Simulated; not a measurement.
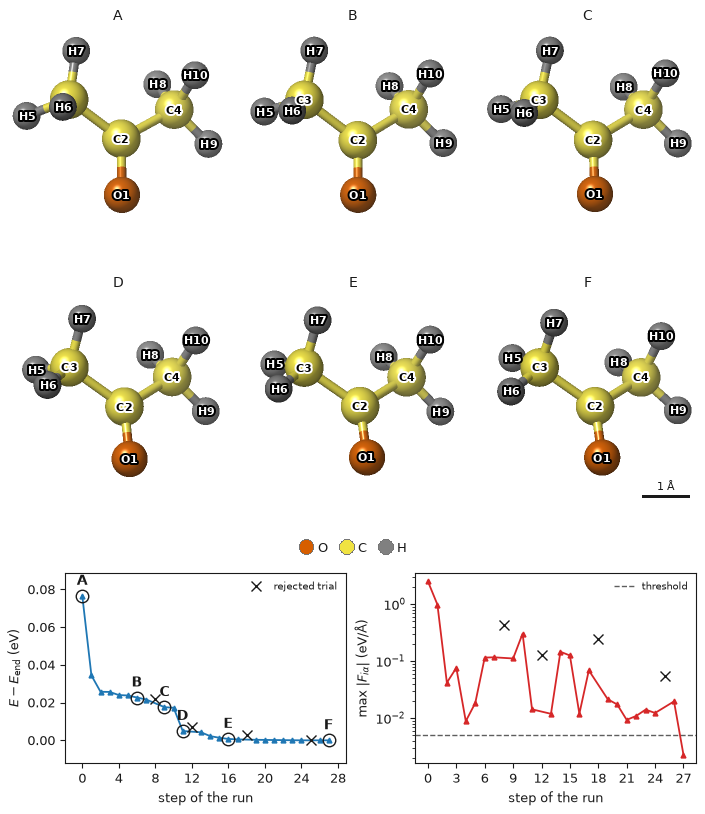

Frames of a relaxation of C3H6O, marked on the history of the run. Style: ball-and-stick. Shown at a tilt.



These are results of RKS PBE0-D4/def2-TZVP, not measurements. Settings: force threshold 0.005 eV/Å; at most 200 steps.

What happens along the run?

Answer. After 23 accepted moves (27 points after the start) the energy has fallen by 0.077 eV. Largest force component: 2.5 eV/Å at the start, 0.0023 eV/Å at the end. The line search rejected the trial steps at points 8, 12, 18, 25 of the run, counted from 0. H5 moves most after the best rigid fit: 0.74 Å. By element the largest moves are H 0.74 Å, O 0.47 Å, C 0.17 Å. Among the contacts that change: O1–C2 1.230 → 1.206 Å, C2–C3 1.484 → 1.506 Å, C3–H6 1.095 → 1.088 Å. Bond angles that change, for instance: H5–C3–H6 106.1° → 109.6°, H5–C3–H7 110.0° → 106.7°, C3–C2–C4 119.5° → 116.4°. Among other motions, groups turn about C2–C3 by about 55°. The run took about 29 s of wall time on a shared GPU. From step 0 to 6: H5 moves most (0.17 Å), energy −0.054 eV. From step 6 to 9: H atoms move most (0.09 Å), energy −0.005 eV. From step 9 to 11: H5 moves most (0.22 Å), energy −0.013 eV. From step 11 to 16: H5 moves most (0.15 Å), energy −0.004 eV. From step 16 to 27: H atoms move most (0.15 Å), energy −0.001 eV.

```csv
step,"E − E(0), eV","largest force component, eV/Å",note
0,0.0000,2.5018,
1,-0.0422,0.9826,
2,-0.0508,0.0418,
3,-0.0509,0.0758,
4,-0.0526,0.0088,
5,-0.0528,0.0183,
6,-0.0539,0.1150,
7,-0.0549,0.1164,
8,-0.0549,0.4315,rejected
9,-0.0590,0.1109,
10,-0.0593,0.3025,
11,-0.0716,0.0142,
12,-0.0697,0.1285,rejected
13,-0.0723,0.0118,
14,-0.0743,0.1456,
15,-0.0752,0.1252,
16,-0.0758,0.0119,
17,-0.0761,0.0686,
18,-0.0737,0.2419,rejected
19,-0.0763,0.0213,
20,-0.0763,0.0173,
21,-0.0764,0.0093,
22,-0.0765,0.0109,
23,-0.0765,0.0140,
24,-0.0766,0.0123,
25,-0.0765,0.0543,rejected
26,-0.0766,0.0196,
27,-0.0766,0.0023,
```

Hardware: one NVIDIA H100 GPU, with 4 threads of AMD EPYC 7R13. The host and GPU were shared, and the program was a development build.
